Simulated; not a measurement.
## Molecular dynamics, with input and output: CH4AlCl (part 1 of 4)

CH4AlCl, computed with RKS PBE/def2-SVP.

It belongs to a series of runs on one base structure; here: dynamics from the highest image of the converged band. Figures and captions count atoms from 1; the log counts them from 0 in places.

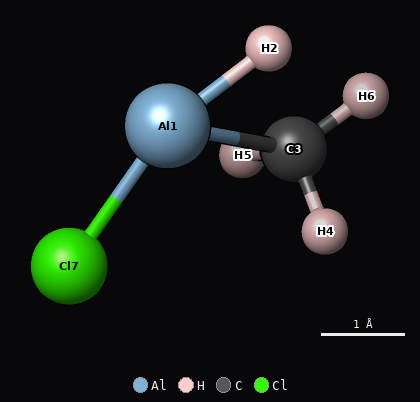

**Figure 1.** The structure as given in the input (ball-and-stick view, seen at a tilt; atoms are numbered from 1 in the order of the input). Sticks mark near contacts. Bond lengths as drawn: Al–C 2.21 Å, Al–Cl 2.12 Å, Al–H 1.58 Å and C–H 1.11 Å.

Input file:
```yaml
crystal:
  periodic: [false, false, false]
  atoms:
    - { symbol: Al, position_ang: [-0.210121, 0.004949, 0.672491] }
    - { symbol: H, position_ang: [0.993333, 0.276394, 1.666594] }
    - { symbol: C, position_ang: [1.950023, 0.04143, 0.197682] }
    - { symbol: H, position_ang: [2.048673, -0.983032, -0.229342] }
    - { symbol: H, position_ang: [1.981466, 0.813743, -0.603319] }
    - { symbol: H, position_ang: [2.795166, 0.212833, 0.894524] }
    - { symbol: Cl, position_ang: [-0.966339, -0.366417, -1.278032] }
basis:
  gaussian: { orbitals: def2-SVP }
hamiltonian:
  xc: pbe
md:
  timestep: 0.5
  n_steps: 200
  ensemble: nve
  temperature: 100.0
  initial_velocities: maxwell_boltzmann
  seed: 11727
```

Launched with:
```bash
dft run input.yaml --threads 1 --pin off --max-ram 2048MiB --backend cpu --events-out ev --progress --plain --runs-dir out
```

The program's output:
```
Engine: dft, x86_64-unknown-linux-gnu
Functional definition: PBE
  parameter kappa = 0.804
  parameter beta = 0.06672455060314922
  exchange = pbe_x(kappa = kappa, mu = beta*pi^2/3)
  correlation = pbe_c(beta = beta)
778 factors; their error is unknown
mean field evaluation 1: about -20191.1171 eV, gradient 6.2e1 eV
mean field evaluation 2: about -20124.5311 eV, gradient 1.3e2 eV
mean field evaluation 4: about -20201.5614 eV, gradient 1.8e1 eV
mean field evaluation 8: about -20203.1440 eV, gradient 1.1e-1 eV
mean field evaluation 16: about -20203.1078 eV, gradient 7.5e-4 eV
mean field -20203.10783661 eV, -742.4505188371 hartree, gradient 3.2e-5 eV, S^2 0.000000; 0 other end points of the search recorded, 0 dependent functions left out
the calculation of the forces begins
reference -20203.10786985 eV, -742.4505200585 hartree; 20, 20 occupied and 50, 50 virtual orbitals, 778 factors
md step     0: t =     0.00 fs  T =   100.0 K  F+E_penalty+E_count = -20203.10783661 eV  E_kin = 0.064630 eV  conserved = -20203.04320661 eV  (27 SCF iters)
these checks for a lower state are left out or cut short: starts, cluster_reference, orbital_swaps, neighbouring_geometries, increment
778 factors; their error is unknown
mean field -20203.10685284 eV, -742.4504826841 hartree, gradient 9.1e-6 eV, S^2 0.000000; 0 other end points of the search recorded, 0 dependent functions left out
the calculation of the forces begins
reference -20203.10688607 eV, -742.4504839054 hartree; 20, 20 occupied and 50, 50 virtual orbitals, 778 factors
md step     1: t =     0.50 fs  T =    98.5 K  F+E_penalty+E_count = -20203.10685284 eV  E_kin = 0.063660 eV  conserved = -20203.04319254 eV  (30 SCF iters)
[... from here on the SCF iterations and repeated set-up lines of each step are left out, up to the last step ...]
md step     2: t =     1.00 fs  T =    94.3 K  F+E_penalty+E_count = -20203.10411447 eV  E_kin = 0.060966 eV  conserved = -20203.04314880 eV  (30 SCF iters)
md step     3: t =     1.50 fs  T =    88.5 K  F+E_penalty+E_count = -20203.10031833 eV  E_kin = 0.057229 eV  conserved = -20203.04308936 eV  (30 SCF iters)
md step     4: t =     2.00 fs  T =    82.6 K  F+E_penalty+E_count = -20203.09640634 eV  E_kin = 0.053374 eV  conserved = -20203.04303248 eV  (31 SCF iters)
md step     5: t =     2.50 fs  T =    77.8 K  F+E_penalty+E_count = -20203.09327906 eV  E_kin = 0.050284 eV  conserved = -20203.04299491 eV  (30 SCF iters)
md step     6: t =     3.00 fs  T =    75.1 K  F+E_penalty+E_count = -20203.09153257 eV  E_kin = 0.048546 eV  conserved = -20203.04298674 eV  (30 SCF iters)
md step     7: t =     3.50 fs  T =    74.7 K  F+E_penalty+E_count = -20203.09129937 eV  E_kin = 0.048291 eV  conserved = -20203.04300859 eV  (30 SCF iters)
md step     8: t =     4.00 fs  T =    76.1 K  F+E_penalty+E_count = -20203.09223788 eV  E_kin = 0.049186 eV  conserved = -20203.04305192 eV  (31 SCF iters)
md step     9: t =     4.50 fs  T =    78.2 K  F+E_penalty+E_count = -20203.09366619 eV  E_kin = 0.050564 eV  conserved = -20203.04310210 eV  (31 SCF iters)
md step    10: t =     5.00 fs  T =    79.9 K  F+E_penalty+E_count = -20203.09479293 eV  E_kin = 0.051650 eV  conserved = -20203.04314290 eV  (30 SCF iters)
md step    11: t =     5.50 fs  T =    80.2 K  F+E_penalty+E_count = -20203.09497428 eV  E_kin = 0.051813 eV  conserved = -20203.04316098 eV  (31 SCF iters)
md step    12: t =     6.00 fs  T =    78.6 K  F+E_penalty+E_count = -20203.09392538 eV  E_kin = 0.050776 eV  conserved = -20203.04314948 eV  (31 SCF iters)
md step    13: t =     6.50 fs  T =    75.4 K  F+E_penalty+E_count = -20203.09182863 eV  E_kin = 0.048719 eV  conserved = -20203.04311006 eV  (31 SCF iters)
md step    14: t =     7.00 fs  T =    71.6 K  F+E_penalty+E_count = -20203.08930617 eV  E_kin = 0.046253 eV  conserved = -20203.04305305 eV  (31 SCF iters)
md step    15: t =     7.50 fs  T =    68.5 K  F+E_penalty+E_count = -20203.08725494 eV  E_kin = 0.044260 eV  conserved = -20203.04299504 eV  (31 SCF iters)
md step    16: t =     8.00 fs  T =    67.5 K  F+E_penalty+E_count = -20203.08658366 eV  E_kin = 0.043629 eV  conserved = -20203.04295443 eV  (31 SCF iters)
md step    17: t =     8.50 fs  T =    69.6 K  F+E_penalty+E_count = -20203.08792815 eV  E_kin = 0.044984 eV  conserved = -20203.04294427 eV  (28 SCF iters)
md step    18: t =     9.00 fs  T =    75.0 K  F+E_penalty+E_count = -20203.09144692 eV  E_kin = 0.048480 eV  conserved = -20203.04296741 eV  (31 SCF iters)
md step    19: t =     9.50 fs  T =    83.2 K  F+E_penalty+E_count = -20203.09677739 eV  E_kin = 0.053763 eV  conserved = -20203.04301459 eV  (30 SCF iters)
md step    20: t =    10.00 fs  T =    93.0 K  F+E_penalty+E_count = -20203.10317974 eV  E_kin = 0.060112 eV  conserved = -20203.04306754 eV  (30 SCF iters)
md step    21: t =    10.50 fs  T =   103.2 K  F+E_penalty+E_count = -20203.10982146 eV  E_kin = 0.066716 eV  conserved = -20203.04310535 eV  (30 SCF iters)
md step    22: t =    11.00 fs  T =   112.9 K  F+E_penalty+E_count = -20203.11610370 eV  E_kin = 0.072992 eV  conserved = -20203.04311148 eV  (31 SCF iters)
md step    23: t =    11.50 fs  T =   122.0 K  F+E_penalty+E_count = -20203.12192153 eV  E_kin = 0.078843 eV  conserved = -20203.04307858 eV  (31 SCF iters)
md step    24: t =    12.00 fs  T =   131.2 K  F+E_penalty+E_count = -20203.12778160 eV  E_kin = 0.084772 eV  conserved = -20203.04300964 eV  (30 SCF iters)
md step    25: t =    12.50 fs  T =   142.1 K  F+E_penalty+E_count = -20203.13475640 eV  E_kin = 0.091840 eV  conserved = -20203.04291659 eV  (30 SCF iters)
md step    26: t =    13.00 fs  T =   157.0 K  F+E_penalty+E_count = -20203.14430495 eV  E_kin = 0.101491 eV  conserved = -20203.04281439 eV  (30 SCF iters)
md step    27: t =    13.50 fs  T =   178.4 K  F+E_penalty+E_count = -20203.15803821 eV  E_kin = 0.115322 eV  conserved = -20203.04271606 eV  (30 SCF iters)
md step    28: t =    14.00 fs  T =   208.7 K  F+E_penalty+E_count = -20203.17751925 eV  E_kin = 0.134892 eV  conserved = -20203.04262676 eV  (30 SCF iters)
md step    29: t =    14.50 fs  T =   250.1 K  F+E_penalty+E_count = -20203.20418450 eV  E_kin = 0.161643 eV  conserved = -20203.04254116 eV  (29 SCF iters)
md step    30: t =    15.00 fs  T =   304.8 K  F+E_penalty+E_count = -20203.23943115 eV  E_kin = 0.196987 eV  conserved = -20203.04244418 eV  (29 SCF iters)
md step    31: t =    15.50 fs  T =   375.3 K  F+E_penalty+E_count = -20203.28485920 eV  E_kin = 0.242543 eV  conserved = -20203.04231620 eV  (28 SCF iters)
md step    32: t =    16.00 fs  T =   464.9 K  F+E_penalty+E_count = -20203.34259192 eV  E_kin = 0.300449 eV  conserved = -20203.04214252 eV  (28 SCF iters)
md step    33: t =    16.50 fs  T =   578.1 K  F+E_penalty+E_count = -20203.41553086 eV  E_kin = 0.373602 eV  conserved = -20203.04192857 eV  (29 SCF iters)
md step    34: t =    17.00 fs  T =   720.4 K  F+E_penalty+E_count = -20203.50731745 eV  E_kin = 0.465591 eV  conserved = -20203.04172638 eV  (28 SCF iters)
md step    35: t =    17.50 fs  T =   897.3 K  F+E_penalty+E_count = -20203.62162628 eV  E_kin = 0.579950 eV  conserved = -20203.04167629 eV  (29 SCF iters)
md step    36: t =    18.00 fs  T =  1111.1 K  F+E_penalty+E_count = -20203.76019870 eV  E_kin = 0.718132 eV  conserved = -20203.04206670 eV  (28 SCF iters)
md step    37: t =    18.50 fs  T =  1354.6 K  F+E_penalty+E_count = -20203.91883371 eV  E_kin = 0.875459 eV  conserved = -20203.04337492 eV  (29 SCF iters)
md step    38: t =    19.00 fs  T =  1601.0 K  F+E_penalty+E_count = -20204.08092893 eV  E_kin = 1.034752 eV  conserved = -20203.04617707 eV  (27 SCF iters)
md step    39: t =    19.50 fs  T =  1794.3 K  F+E_penalty+E_count = -20204.21031601 eV  E_kin = 1.159645 eV  conserved = -20203.05067116 eV  (26 SCF iters)
md step    40: t =    20.00 fs  T =  1849.5 K  F+E_penalty+E_count = -20204.25089333 eV  E_kin = 1.195341 eV  conserved = -20203.05555216 eV  (26 SCF iters)
md step    41: t =    20.50 fs  T =  1691.0 K  F+E_penalty+E_count = -20204.14954834 eV  E_kin = 1.092902 eV  conserved = -20203.05664591 eV  (26 SCF iters)
md step    42: t =    21.00 fs  T =  1344.7 K  F+E_penalty+E_count = -20203.91782013 eV  E_kin = 0.869106 eV  conserved = -20203.04871371 eV  (27 SCF iters)
md step    43: t =    21.50 fs  T =  1022.3 K  F+E_penalty+E_count = -20203.69568481 eV  E_kin = 0.660697 eV  conserved = -20203.03498827 eV  (27 SCF iters)
md step    44: t =    22.00 fs  T =  1016.0 K  F+E_penalty+E_count = -20203.68775623 eV  E_kin = 0.656638 eV  conserved = -20203.03111854 eV  (27 SCF iters)
md step    45: t =    22.50 fs  T =  1402.3 K  F+E_penalty+E_count = -20203.94884162 eV  E_kin = 0.906326 eV  conserved = -20203.04251524 eV  (27 SCF iters)
md step    46: t =    23.00 fs  T =  1949.3 K  F+E_penalty+E_count = -20204.31436126 eV  E_kin = 1.259826 eV  conserved = -20203.05453575 eV  (27 SCF iters)
md step    47: t =    23.50 fs  T =  2376.0 K  F+E_penalty+E_count = -20204.59297682 eV  E_kin = 1.535590 eV  conserved = -20203.05738729 eV  (27 SCF iters)
md step    48: t =    24.00 fs  T =  2570.4 K  F+E_penalty+E_count = -20204.71524645 eV  E_kin = 1.661269 eV  conserved = -20203.05397699 eV  (27 SCF iters)
md step    49: t =    24.50 fs  T =  2569.2 K  F+E_penalty+E_count = -20204.70988576 eV  E_kin = 1.660443 eV  conserved = -20203.04944226 eV  (27 SCF iters)
md step    50: t =    25.00 fs  T =  2454.9 K  F+E_penalty+E_count = -20204.63268756 eV  E_kin = 1.586583 eV  conserved = -20203.04610461 eV  (26 SCF iters)
md step    51: t =    25.50 fs  T =  2296.7 K  F+E_penalty+E_count = -20204.52856390 eV  E_kin = 1.484374 eV  conserved = -20203.04419008 eV  (26 SCF iters)
md step    52: t =    26.00 fs  T =  2137.2 K  F+E_penalty+E_count = -20204.42449008 eV  E_kin = 1.381254 eV  conserved = -20203.04323582 eV  (27 SCF iters)
md step    53: t =    26.50 fs  T =  1998.4 K  F+E_penalty+E_count = -20204.33436833 eV  E_kin = 1.291596 eV  conserved = -20203.04277266 eV  (27 SCF iters)
md step    54: t =    27.00 fs  T =  1891.8 K  F+E_penalty+E_count = -20204.26517699 eV  E_kin = 1.222674 eV  conserved = -20203.04250284 eV  (29 SCF iters)
md step    55: t =    27.50 fs  T =  1824.0 K  F+E_penalty+E_count = -20204.22112115 eV  E_kin = 1.178834 eV  conserved = -20203.04228706 eV  (29 SCF iters)
md step    56: t =    28.00 fs  T =  1800.3 K  F+E_penalty+E_count = -20204.20564039 eV  E_kin = 1.163555 eV  conserved = -20203.04208519 eV  (29 SCF iters)
md step    57: t =    28.50 fs  T =  1825.9 K  F+E_penalty+E_count = -20204.22198914 eV  E_kin = 1.180081 eV  conserved = -20203.04190773 eV  (28 SCF iters)
md step    58: t =    29.00 fs  T =  1905.1 K  F+E_penalty+E_count = -20204.27306184 eV  E_kin = 1.231272 eV  conserved = -20203.04179013 eV  (29 SCF iters)
md step    59: t =    29.50 fs  T =  2040.9 K  F+E_penalty+E_count = -20204.36083787 eV  E_kin = 1.319049 eV  conserved = -20203.04178935 eV  (29 SCF iters)
md step    60: t =    30.00 fs  T =  2233.5 K  F+E_penalty+E_count = -20204.48550524 eV  E_kin = 1.443504 eV  conserved = -20203.04200094 eV  (28 SCF iters)
md step    61: t =    30.50 fs  T =  2477.9 K  F+E_penalty+E_count = -20204.64404278 eV  E_kin = 1.601452 eV  conserved = -20203.04259065 eV  (29 SCF iters)
md step    62: t =    31.00 fs  T =  2760.3 K  F+E_penalty+E_count = -20204.82783703 eV  E_kin = 1.784002 eV  conserved = -20203.04383548 eV  (27 SCF iters)
md step    63: t =    31.50 fs  T =  3052.4 K  F+E_penalty+E_count = -20205.01887973 eV  E_kin = 1.972750 eV  conserved = -20203.04612979 eV  (28 SCF iters)
md step    64: t =    32.00 fs  T =  3303.3 K  F+E_penalty+E_count = -20205.18475437 eV  E_kin = 2.134919 eV  conserved = -20203.04983566 eV  (26 SCF iters)
md step    65: t =    32.50 fs  T =  3435.9 K  F+E_penalty+E_count = -20205.27528663 eV  E_kin = 2.220628 eV  conserved = -20203.05465902 eV  (27 SCF iters)
md step    66: t =    33.00 fs  T =  3361.4 K  F+E_penalty+E_count = -20205.23073876 eV  E_kin = 2.172497 eV  conserved = -20203.05824207 eV  (27 SCF iters)
md step    67: t =    33.50 fs  T =  3040.7 K  F+E_penalty+E_count = -20205.02055062 eV  E_kin = 1.965232 eV  conserved = -20203.05531896 eV  (27 SCF iters)
md step    68: t =    34.00 fs  T =  2589.7 K  F+E_penalty+E_count = -20204.71642912 eV  E_kin = 1.673742 eV  conserved = -20203.04268719 eV  (27 SCF iters)
md step    69: t =    34.50 fs  T =  2303.8 K  F+E_penalty+E_count = -20204.51933527 eV  E_kin = 1.488972 eV  conserved = -20203.03036335 eV  (27 SCF iters)
md step    70: t =    35.00 fs  T =  2432.3 K  F+E_penalty+E_count = -20204.60625074 eV  E_kin = 1.571997 eV  conserved = -20203.03425383 eV  (27 SCF iters)
md step    71: t =    35.50 fs  T =  2897.3 K  F+E_penalty+E_count = -20204.92175863 eV  E_kin = 1.872539 eV  conserved = -20203.04921982 eV  (27 SCF iters)
md step    72: t =    36.00 fs  T =  3382.6 K  F+E_penalty+E_count = -20205.24459173 eV  E_kin = 2.186142 eV  conserved = -20203.05844943 eV  (27 SCF iters)
md step    73: t =    36.50 fs  T =  3649.7 K  F+E_penalty+E_count = -20205.41689959 eV  E_kin = 2.358794 eV  conserved = -20203.05810559 eV  (27 SCF iters)
md step    74: t =    37.00 fs  T =  3657.8 K  F+E_penalty+E_count = -20205.41751160 eV  E_kin = 2.364036 eV  conserved = -20203.05347586 eV  (27 SCF iters)
md step    75: t =    37.50 fs  T =  3480.8 K  F+E_penalty+E_count = -20205.29843409 eV  E_kin = 2.249630 eV  conserved = -20203.04880453 eV  (27 SCF iters)
md step    76: t =    38.00 fs  T =  3212.6 K  F+E_penalty+E_count = -20205.12174643 eV  E_kin = 2.076280 eV  conserved = -20203.04546636 eV  (27 SCF iters)
md step    77: t =    38.50 fs  T =  2926.4 K  F+E_penalty+E_count = -20204.93475854 eV  E_kin = 1.891315 eV  conserved = -20203.04344364 eV  (28 SCF iters)
md step    78: t =    39.00 fs  T =  2668.9 K  F+E_penalty+E_count = -20204.76726256 eV  E_kin = 1.724894 eV  conserved = -20203.04236888 eV  (26 SCF iters)
md step    79: t =    39.50 fs  T =  2465.9 K  F+E_penalty+E_count = -20204.63559885 eV  E_kin = 1.593724 eV  conserved = -20203.04187494 eV  (28 SCF iters)
md step    80: t =    40.00 fs  T =  2330.0 K  F+E_penalty+E_count = -20204.54754893 eV  E_kin = 1.505873 eV  conserved = -20203.04167609 eV  (28 SCF iters)
md step    81: t =    40.50 fs  T =  2266.4 K  F+E_penalty+E_count = -20204.50637743 eV  E_kin = 1.464786 eV  conserved = -20203.04159176 eV  (28 SCF iters)
md step    82: t =    41.00 fs  T =  2277.5 K  F+E_penalty+E_count = -20204.51346834 eV  E_kin = 1.471918 eV  conserved = -20203.04155005 eV  (28 SCF iters)
md step    83: t =    41.50 fs  T =  2364.0 K  F+E_penalty+E_count = -20204.56939765 eV  E_kin = 1.527823 eV  conserved = -20203.04157464 eV  (28 SCF iters)
md step    84: t =    42.00 fs  T =  2524.9 K  F+E_penalty+E_count = -20204.67359531 eV  E_kin = 1.631832 eV  conserved = -20203.04176379 eV  (28 SCF iters)
md step    85: t =    42.50 fs  T =  2755.1 K  F+E_penalty+E_count = -20204.82289712 eV  E_kin = 1.780620 eV  conserved = -20203.04227676 eV  (28 SCF iters)
md step    86: t =    43.00 fs  T =  3041.7 K  F+E_penalty+E_count = -20205.00920380 eV  E_kin = 1.965867 eV  conserved = -20203.04333721 eV  (28 SCF iters)
md step    87: t =    43.50 fs  T =  3359.2 K  F+E_penalty+E_count = -20205.21629834 eV  E_kin = 2.171067 eV  conserved = -20203.04523134 eV  (27 SCF iters)
md step    88: t =    44.00 fs  T =  3663.6 K  F+E_penalty+E_count = -20205.41602980 eV  E_kin = 2.367793 eV  conserved = -20203.04823654 eV  (28 SCF iters)
md step    89: t =    44.50 fs  T =  3888.2 K  F+E_penalty+E_count = -20205.56527672 eV  E_kin = 2.512972 eV  conserved = -20203.05230510 eV  (27 SCF iters)
md step    90: t =    45.00 fs  T =  3949.5 K  F+E_penalty+E_count = -20205.60880315 eV  E_kin = 2.552534 eV  conserved = -20203.05626917 eV  (27 SCF iters)
md step    91: t =    45.50 fs  T =  3779.4 K  F+E_penalty+E_count = -20205.49949103 eV  E_kin = 2.442647 eV  conserved = -20203.05684430 eV  (27 SCF iters)
md step    92: t =    46.00 fs  T =  3398.9 K  F+E_penalty+E_count = -20205.24670211 eV  E_kin = 2.196695 eV  conserved = -20203.05000750 eV  (27 SCF iters)
md step    93: t =    46.50 fs  T =  2983.0 K  F+E_penalty+E_count = -20204.96585260 eV  E_kin = 1.927918 eV  conserved = -20203.03793427 eV  (27 SCF iters)
md step    94: t =    47.00 fs  T =  2788.5 K  F+E_penalty+E_count = -20204.83481982 eV  E_kin = 1.802220 eV  conserved = -20203.03260014 eV  (26 SCF iters)
md step    95: t =    47.50 fs  T =  2923.3 K  F+E_penalty+E_count = -20204.92944914 eV  E_kin = 1.889329 eV  conserved = -20203.04012046 eV  (27 SCF iters)
md step    96: t =    48.00 fs  T =  3239.2 K  F+E_penalty+E_count = -20205.14401227 eV  E_kin = 2.093525 eV  conserved = -20203.05048761 eV  (27 SCF iters)
md step    97: t =    48.50 fs  T =  3506.4 K  F+E_penalty+E_count = -20205.32062310 eV  E_kin = 2.266209 eV  conserved = -20203.05441366 eV  (25 SCF iters)
md step    98: t =    49.00 fs  T =  3606.2 K  F+E_penalty+E_count = -20205.38334511 eV  E_kin = 2.330691 eV  conserved = -20203.05265423 eV  (27 SCF iters)
md step    99: t =    49.50 fs  T =  3546.4 K  F+E_penalty+E_count = -20205.34129058 eV  E_kin = 2.292058 eV  conserved = -20203.04923231 eV  (27 SCF iters)
md step   100: t =    50.00 fs  T =  3387.1 K  F+E_penalty+E_count = -20205.23548777 eV  E_kin = 2.189056 eV  conserved = -20203.04643205 eV  (27 SCF iters)
md step   101: t =    50.50 fs  T =  3185.6 K  F+E_penalty+E_count = -20205.10353540 eV  E_kin = 2.058844 eV  conserved = -20203.04469185 eV  (27 SCF iters)
md step   102: t =    51.00 fs  T =  2980.9 K  F+E_penalty+E_count = -20204.97026309 eV  E_kin = 1.926559 eV  conserved = -20203.04370360 eV  (28 SCF iters)
md step   103: t =    51.50 fs  T =  2796.7 K  F+E_penalty+E_count = -20204.85056350 eV  E_kin = 1.807482 eV  conserved = -20203.04308185 eV  (28 SCF iters)
md step   104: t =    52.00 fs  T =  2648.5 K  F+E_penalty+E_count = -20204.75433007 eV  E_kin = 1.711740 eV  conserved = -20203.04259006 eV  (29 SCF iters)
md step   105: t =    52.50 fs  T =  2549.1 K  F+E_penalty+E_count = -20204.68966295 eV  E_kin = 1.647514 eV  conserved = -20203.04214922 eV  (28 SCF iters)
md step   106: t =    53.00 fs  T =  2509.9 K  F+E_penalty+E_count = -20204.66389950 eV  E_kin = 1.622117 eV  conserved = -20203.04178251 eV  (28 SCF iters)
md step   107: t =    53.50 fs  T =  2540.0 K  F+E_penalty+E_count = -20204.68315787 eV  E_kin = 1.641592 eV  conserved = -20203.04156546 eV  (28 SCF iters)
```

The PBE/def2-SVP dynamics run behind this (7 atoms in its input) took 10 min of wall time on one thread of Intel Xeon at 2.5 GHz (Skylake/Cascade Lake), with a peak memory of 0.12 GiB. The host was shared, and the program was a development build.
